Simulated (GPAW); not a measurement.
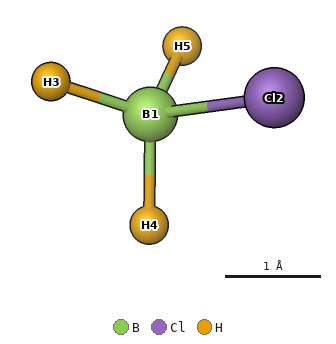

Figure 1. The input geometry (ball-and-stick view, seen at a tilt; atoms are numbered from 1 in the order of the input). Bond lengths as drawn: B–Cl 1.87 Å and B–H 1.21 Å.

**BH$_{3}$Cl (charge −1): property calculation**

System: BH$_{3}$Cl, charge −1.
Method: optPBE-vdW/dzp, RKS, scalar-relativistic datasets (GPAW 26.7.0).

The geometry comes from this level: GFN2-xTB.

Input file (run.py)
```python
from ase.io.zmatrix import parse_zmatrix
from gpaw import GPAW

atoms = parse_zmatrix("""
B
Cl 1 1.874537
H 1 1.207075 2 106.66473
H 1 1.208179 3 112.08203 2 116.40969
H 1 1.206801 3 112.15052 4 127.13969
""")
atoms.set_cell([15.0, 15.0, 15.0])
atoms.center()

calc = GPAW(mode='lcao',
            h=0.16,
            basis='dzp',
            xc={'name': 'optPBE-vdW', 'backend': 'libvdwxc'},
            maxiter=100,
            charge=-1,
            txt='-')
atoms.calc = calc

energy = atoms.get_potential_energy()
print(f'Energy: {energy:.5f} eV')
```

Command:
```bash
python run.py > run.log
```

Output
```
__  _  _
 | _ |_)|_||  |
 |__||  | ||/\| - 26.7.0

units:  Angstrom and eV
cores:  1
OpenMP: False

Versions:
  Python: 3.12.14
  ASE:    3.29.0
  Numpy:  2.5.5
  Scipy:  1.18.1
  Libxc:  7.0.0

        _gpaw.cpython-312-aarch64-linux-gnu.so

Input parameters:
  mode=LCAO(),
  basis={'default': 'dzp'},
  charge=-1,
  h=0.16,
  maxiter=100,
  xc=XC(name='optPBE-vdW', backend='libvdwxc')
          .------------------------------------.
         /|                                    |
        / |                                    |
       /  |                                    |
      /   |                                    |
     /    |                                    |
    /     |                                    |
   /      |                                    |
  /       |                                    |
 *        |                                    |
 |        |                                    |
 |        |                                    |
 |        |                                    |
 |        |          HH                        |
 |        |           B    Cl                  |
 |        |          H                         |
 |        |                                    |
 |        |                                    |
 |        .------------------------------------.
 |       /                                    /
 |      /                                    /
 |     /                                    /
 |    /                                    /
 |   /                                    /
 |  /                                    /
 | /                                    /
 |/                                    /
 *------------------------------------*

Atoms  # Å, Bohr magnetons
|   | symbol |        x |        y |        z |    initial magnetic moments |
|---|--------|----------|----------|----------|-----------------------------|
| 0 |      B | 6.736131 | 7.211150 | 7.499007 | ( 0.0000,  0.0000,  0.0000) |
| 1 |     Cl | 8.610668 | 7.211150 | 7.499007 | ( 0.0000,  0.0000,  0.0000) |
| 2 |      H | 6.389977 | 8.367527 | 7.499007 | ( 0.0000,  0.0000,  0.0000) |
| 3 |      H | 6.389332 | 6.633230 | 8.501722 | ( 0.0000,  0.0000,  0.0000) |
| 4 |      H | 6.389658 | 6.632473 | 6.498278 | ( 0.0000,  0.0000,  0.0000) |

Unit cell  # Å
| periodic |         x |         y |         z |   lengths |    angles |
|----------|-----------|-----------|-----------|-----------|-----------|
|       no | 15.000000 |  0.000000 |  0.000000 | 15.000000 | 90.000000 |
|       no |  0.000000 | 15.000000 |  0.000000 | 15.000000 | 90.000000 |
|       no |  0.000000 |  0.000000 | 15.000000 | 15.000000 | 90.000000 |

Number of symmetries: 1
Symmetry operations  # r_c * U_cc + t_c -> r_c
|   | kind |            matrix            |
|---|------|------------------------------|
| 0 |  E   |  1, 0, 0,  0, 1, 0,  0, 0, 1 |

BZ-sampling:
  Number of BZ points: 1
  Number of IBZ points: 1

  Monkhorst-Pack size: [1, 1, 1]
  Monkhorst-Pack shift: [0, 0, 0]

K-points  # in reciprocal-cell coordinates
|   |                                coordinates |     weight |
|---|--------------------------------------------|------------|
| 0 | (  0.00000000,   0.00000000,   0.00000000) | 1.00000000 |

basis functions: 41
Spin-components: 1 (collinear spins)
Bands:           11
Projectors:      19
Spin-degeneracy: 2
Datatype:        <class 'float'>

  Storage: CPU
  Wave functions: 3_608 bytes (3_608 per core)

Parallelization:
  kpt:    1
  domain: 1
  band:   1

Density:
  Valence electrons: 13.0
  Components: 1
  Grid points: [92 92 92]
  Charge: -1.0  # |e|

Potential:
  Grid points: [92 92 92]

species:
  B:
    name:    Boron
    Z:       5.0
    valence: 3
    core:    2
    charge:  0.0  # [|e|]
    file:    B.PBE.gz
    compensation charges:
      type: gauss
      rc: 0.20  # [Å]
      lmax: 2
    cutoffs:
      filter: 1.14  # [Å]
      core: 1.38  # [Å]
    projectors
    | kind |    occ | energy [eV] | rcut [Å] |
    |------|--------|-------------|----------|
    |   2s |  2.000 |      -9.443 |    0.635 |
    |   2p |  1.000 |      -3.606 |    0.635 |
    |    s |        |      17.768 |    0.635 |
    |    p |        |      23.605 |    0.635 |
    |    d |        |       0.000 |    0.635 |

    LCAO basis set for B:
      Name: dzp
      File: B.dzp.basis.gz
      Number of radial functions: 5
      Number of spherical harmonics: 13
        l=0, rc=6.6719 Bohr: 2s-sz confined orbital
        l=1, rc=8.2188 Bohr: 2p-sz confined orbital
        l=0, rc=3.7500 Bohr: 2s-dz split-valence wave
        l=1, rc=4.6094 Bohr: 2p-dz split-valence wave
        l=2, rc=8.2188 Bohr: d-type Gaussian polarization
      Number of RI-basis functions 0

  Cl:
    name:    Chlorine
    Z:       17.0
    valence: 7
    core:    10
    charge:  0.0  # [|e|]
    file:    Cl.PBE.gz
    compensation charges:
      type: gauss
      rc: 0.25  # [Å]
      lmax: 2
    cutoffs:
      filter: 1.40  # [Å]
      core: 1.49  # [Å]
    projectors
    | kind |    occ | energy [eV] | rcut [Å] |
    |------|--------|-------------|----------|
    |   3s |  2.000 |     -20.689 |    0.794 |
    |   3p |  5.000 |      -8.594 |    0.794 |
    |    s |        |       6.523 |    0.794 |
    |    p |        |      18.617 |    0.794 |
    |    d |        |       0.000 |    0.794 |

    LCAO basis set for Cl:
      Name: dzp
      File: Cl.dzp.basis.gz
      Number of radial functions: 5
      Number of spherical harmonics: 13
        l=0, rc=5.1719 Bohr: 3s-sz confined orbital
        l=1, rc=6.2656 Bohr: 3p-sz confined orbital
        l=0, rc=2.8281 Bohr: 3s-dz split-valence wave
        l=1, rc=3.5156 Bohr: 3p-dz split-valence wave
        l=2, rc=6.2656 Bohr: d-type Gaussian polarization
      Number of RI-basis functions 0

  H:
    name:    Hydrogen
    Z:       1.0
    valence: 1
    core:    0
    charge:  0.0  # [|e|]
    file:    H.PBE.gz
    compensation charges:
      type: gauss
      rc: 0.15  # [Å]
      lmax: 2
    cutoffs:
      filter: 0.85  # [Å]
      core: 0.53  # [Å]
    projectors
    | kind |    occ | energy [eV] | rcut [Å] |
    |------|--------|-------------|----------|
    |   1s |  1.000 |      -6.494 |    0.476 |
    |    s |        |      20.717 |    0.476 |
    |    p |        |       0.000 |    0.476 |

    LCAO basis set for H:
      Name: dzp
      File: H.dzp.basis.gz
      Number of radial functions: 3
      Number of spherical harmonics: 5
        l=0, rc=6.4219 Bohr: 1s-sz confined orbital
        l=0, rc=3.6094 Bohr: 1s-dz split-valence wave
        l=1, rc=6.4219 Bohr: p-type Gaussian polarization
      Number of RI-basis functions 0

Reference energy: -13261.909450  # eV

eigensolver:
  <gpaw.new.lcao.eigensolver.LCAOEigensolver object at 0xfbfe6d3233e0>
density mixing:
  MSR1-Mixer
  Pratt-step length: 0.05
  Maximum mixing coefficient: 0.75
  Old densities: 10
  SVD Regularization: 0.005
  Good broyden scale: 1.0
  Trust region scale: 1.0
  Backstep threshold: 4.0
  History deletion threshold: 6.0
  Fourier metric: weight=20.0, sigma=0.015

occupation numbers:
  # Zero width

FastPoissonSolver using
    Stencil: 6*3+1=19 point O(h^6) finite-difference Laplacian
    FFT axes: []
    FST axes: [np.int64(0), np.int64(1), np.int64(2)]

xc functional:
  name: vdW-optPBE with libvdwxc
  Mode: serial
  Semilocal: GGA_X_OPTPBE_VDW+LDA_C_PW with 2 nearest neighbor stencil
  Corresponding non-local functional: vdW-DF
  Local blocksize: 184 x 184 x 184
  PAW datasets: PBE
interpolation: tri-quintic # 5. degree polynomial

          .------------------------------------.
         /|                                    |
        / |                                    |
       /  |                                    |
      /   |                                    |
     /    |                                    |
    /     |                                    |
   /      |                                    |
  /       |                                    |
 *        |                                    |
 |        |                                    |
 |        |                                    |
 |        |                                    |
 |        |          HH                        |
 |        |           B    Cl                  |
 |        |          H                         |
 |        |                                    |
 |        |                                    |
 |        .------------------------------------.
 |       /                                    /
 |      /                                    /
 |     /                                    /
 |    /                                    /
 |   /                                    /
 |  /                                    /
 | /                                    /
 |/                                    /
 *------------------------------------*

Atoms  # Å, Bohr magnetons
|   | symbol |        x |        y |        z |    initial magnetic moments |
|---|--------|----------|----------|----------|-----------------------------|
| 0 |      B | 6.736131 | 7.211150 | 7.499007 | ( 0.0000,  0.0000,  0.0000) |
| 1 |     Cl | 8.610668 | 7.211150 | 7.499007 | ( 0.0000,  0.0000,  0.0000) |
| 2 |      H | 6.389977 | 8.367527 | 7.499007 | ( 0.0000,  0.0000,  0.0000) |
| 3 |      H | 6.389332 | 6.633230 | 8.501722 | ( 0.0000,  0.0000,  0.0000) |
| 4 |      H | 6.389658 | 6.632473 | 6.498278 | ( 0.0000,  0.0000,  0.0000) |

Unit cell  # Å
| periodic |         x |         y |         z |   lengths |    angles |
|----------|-----------|-----------|-----------|-----------|-----------|
|       no | 15.000000 |  0.000000 |  0.000000 | 15.000000 | 90.000000 |
|       no |  0.000000 | 15.000000 |  0.000000 | 15.000000 | 90.000000 |
|       no |  0.000000 |  0.000000 | 15.000000 | 15.000000 | 90.000000 |

Number of symmetries: 1
Symmetry operations  # r_c * U_cc + t_c -> r_c
|   | kind |            matrix            |
|---|------|------------------------------|
| 0 |  E   |  1, 0, 0,  0, 1, 0,  0, 0, 1 |

BZ-sampling:
  Number of BZ points: 1
  Number of IBZ points: 1

  Monkhorst-Pack size: [1, 1, 1]
  Monkhorst-Pack shift: [0, 0, 0]

K-points  # in reciprocal-cell coordinates
|   |                                coordinates |     weight |
|---|--------------------------------------------|------------|
| 0 | (  0.00000000,   0.00000000,   0.00000000) | 1.00000000 |

basis functions: 41
Spin-components: 1 (collinear spins)
Bands:           11
Projectors:      19
Spin-degeneracy: 2
Datatype:        <class 'float'>

  Storage: CPU
  Wave functions: 3_608 bytes (3_608 per core)

Parallelization:
  kpt:    1
  domain: 1
  band:   1

Density:
  Valence electrons: 13.0
  Components: 1
  Grid points: [92 92 92]
  Charge: -1.0  # |e|

Potential:
  Grid points: [92 92 92]

species:
  B:
    name:    Boron
    Z:       5.0
    valence: 3
    core:    2
    charge:  0.0  # [|e|]
    file:    B.PBE.gz
    compensation charges:
      type: gauss
      rc: 0.20  # [Å]
      lmax: 2
    cutoffs:
      filter: 1.14  # [Å]
      core: 1.38  # [Å]
    projectors
    | kind |    occ | energy [eV] | rcut [Å] |
    |------|--------|-------------|----------|
    |   2s |  2.000 |      -9.443 |    0.635 |
    |   2p |  1.000 |      -3.606 |    0.635 |
    |    s |        |      17.768 |    0.635 |
    |    p |        |      23.605 |    0.635 |
    |    d |        |       0.000 |    0.635 |

    LCAO basis set for B:
      Name: dzp
      File: B.dzp.basis.gz
      Number of radial functions: 5
      Number of spherical harmonics: 13
        l=0, rc=6.6719 Bohr: 2s-sz confined orbital
        l=1, rc=8.2188 Bohr: 2p-sz confined orbital
        l=0, rc=3.7500 Bohr: 2s-dz split-valence wave
        l=1, rc=4.6094 Bohr: 2p-dz split-valence wave
        l=2, rc=8.2188 Bohr: d-type Gaussian polarization
      Number of RI-basis functions 0

  Cl:
    name:    Chlorine
    Z:       17.0
    valence: 7
    core:    10
    charge:  0.0  # [|e|]
    file:    Cl.PBE.gz
    compensation charges:
      type: gauss
      rc: 0.25  # [Å]
      lmax: 2
    cutoffs:
      filter: 1.40  # [Å]
      core: 1.49  # [Å]
    projectors
    | kind |    occ | energy [eV] | rcut [Å] |
    |------|--------|-------------|----------|
    |   3s |  2.000 |     -20.689 |    0.794 |
    |   3p |  5.000 |      -8.594 |    0.794 |
    |    s |        |       6.523 |    0.794 |
    |    p |        |      18.617 |    0.794 |
    |    d |        |       0.000 |    0.794 |

    LCAO basis set for Cl:
      Name: dzp
      File: Cl.dzp.basis.gz
      Number of radial functions: 5
      Number of spherical harmonics: 13
        l=0, rc=5.1719 Bohr: 3s-sz confined orbital
        l=1, rc=6.2656 Bohr: 3p-sz confined orbital
        l=0, rc=2.8281 Bohr: 3s-dz split-valence wave
        l=1, rc=3.5156 Bohr: 3p-dz split-valence wave
        l=2, rc=6.2656 Bohr: d-type Gaussian polarization
      Number of RI-basis functions 0

  H:
    name:    Hydrogen
    Z:       1.0
    valence: 1
    core:    0
    charge:  0.0  # [|e|]
    file:    H.PBE.gz
    compensation charges:
      type: gauss
      rc: 0.15  # [Å]
      lmax: 2
    cutoffs:
      filter: 0.85  # [Å]
      core: 0.53  # [Å]
    projectors
    | kind |    occ | energy [eV] | rcut [Å] |
    |------|--------|-------------|----------|
    |   1s |  1.000 |      -6.494 |    0.476 |
    |    s |        |      20.717 |    0.476 |
    |    p |        |       0.000 |    0.476 |

    LCAO basis set for H:
      Name: dzp
      File: H.dzp.basis.gz
      Number of radial functions: 3
      Number of spherical harmonics: 5
        l=0, rc=6.4219 Bohr: 1s-sz confined orbital
        l=0, rc=3.6094 Bohr: 1s-dz split-valence wave
        l=1, rc=6.4219 Bohr: p-type Gaussian polarization
      Number of RI-basis functions 0

Reference energy: -13261.909450  # eV

eigensolver:
  <gpaw.new.lcao.eigensolver.LCAOEigensolver object at 0xfbfe6b1577d0>
density mixing:
  MSR1-Mixer
  Pratt-step length: 0.05
  Maximum mixing coefficient: 0.75
  Old densities: 10
  SVD Regularization: 0.005
  Good broyden scale: 1.0
  Trust region scale: 1.0
  Backstep threshold: 4.0
  History deletion threshold: 6.0
  Fourier metric: weight=20.0, sigma=0.015

occupation numbers:
  # Zero width

FastPoissonSolver using
    Stencil: 6*3+1=19 point O(h^6) finite-difference Laplacian
    FFT axes: []
    FST axes: [np.int64(0), np.int64(1), np.int64(2)]

xc functional:
  name: vdW-optPBE with libvdwxc
  Mode: serial
  Semilocal: GGA_X_OPTPBE_VDW+LDA_C_PW with 2 nearest neighbor stencil
  Corresponding non-local functional: vdW-DF
  Local blocksize: 184 x 184 x 184
  PAW datasets: PBE
interpolation: tri-quintic # 5. degree polynomial

Initialization done in: 25.325 s

convergence criteria:
- Maximum [total energy] change in last 3 cyles: 0.0005 eV / valence electron
- Maximum integral of absolute [dens]ity change: 0.0001 electrons / valence electron
- Maximum integral of absolute [eigenst]ate change: 4e-08 eV^2 / valence electron
maximum number of iterations: 100

SCF iterations
|iter     |     time |      energy | eigst |  dens |
|---------|----------|-------------|-------|-------|
|iter:   1| 00:00:25 |  -32.057733 |      c|       |
|iter:   2| 00:00:34 |  -32.006502 |      c| -0.89 |
|iter:   3| 00:00:42 |  -31.731167 |      c| -0.91 |
|iter:   4| 00:00:50 |  -31.729054 |      c| -1.57 |
|iter:   5| 00:00:59 |  -31.729472c|      c| -2.22 |
|iter:   6| 00:01:07 |  -31.729504c|      c| -2.82 |
|iter:   7| 00:01:16 |  -31.729506c|      c| -3.40 |
|iter:   8| 00:01:24 |  -31.729506c|      c| -4.11c|

Converged in 8 steps
SCF loop duration: 58.703 s (7.338 s/step)
Energy contributions relative to reference atoms: (reference = -13261.909450)

Energy contributions:
  Kinetic:          29.921086
  Coulomb:         -24.203299
  Zero:              0.042917
  External:          0.000000
  Xc:              -37.490209
  Entropy:           0.000000
  Spinorbit:         0.000000
  ----------------------------
  Free energy:     -31.729506
  Extrapolated:    -31.729506

dipole moment: (-7.319965, -7.209366, -7.499730)  # |e|*Ang

Fermi level: 4.072
Eigenvalues  # (at kpt = [0.000, 0.000, 0.000])
| band index |      eig [eV] | occ [0-2] |
|------------|---------------|-----------|
|          0 |       -13.065 |     2.000 |
|          1 |        -5.751 |     2.000 |
|          2 |        -1.986 |     2.000 |
|          3 |        -1.982 |     2.000 |
|          4 |        -1.830 |     2.000 |
|          5 |         0.177 |     2.000 |
|          6 |         0.179 |     2.000 |
|          7 |         7.965 |     0.000 |
|          8 |         8.715 |     0.000 |
|          9 |        10.061 |     0.000 |
|         10 |        10.071 |     0.000 |

Gap: 7.786 eV
Transition (v -> c):
  (s=0, k=0, n=6, [0.00, 0.00, 0.00]) -> (s=0, k=0, n=7, [0.00, 0.00, 0.00])
No difference between direct/indirect transitions
vacuum-level: 0.000  # V
Energy: -31.72951 eV
```

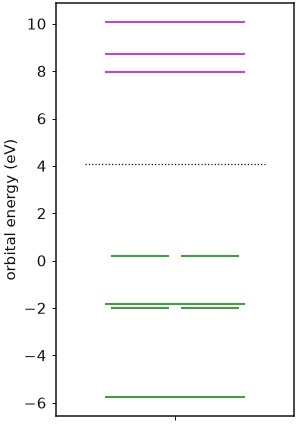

Figure 2. Orbital energies near the frontier; the dotted line parts filled from empty levels, and levels within 0.02 eV of each other stand side by side. Highest filled 0.18 eV, lowest empty 7.96 eV, 7.78 eV apart.

Key numbers

- outcome: converged
- energy relative to the program's reference atoms: −31.7295 eV
- basis functions: 41
- HOMO: 0.18 eV
- LUMO: 7.96 eV
- hardware: 1 thread of Arm Neoverse V2, 24 GiB of memory available, shared host
- wall time: 84 s
- peak memory: 3.9 GiB

Notes

Further notes kept with the run: highest occupied level above vacuum.
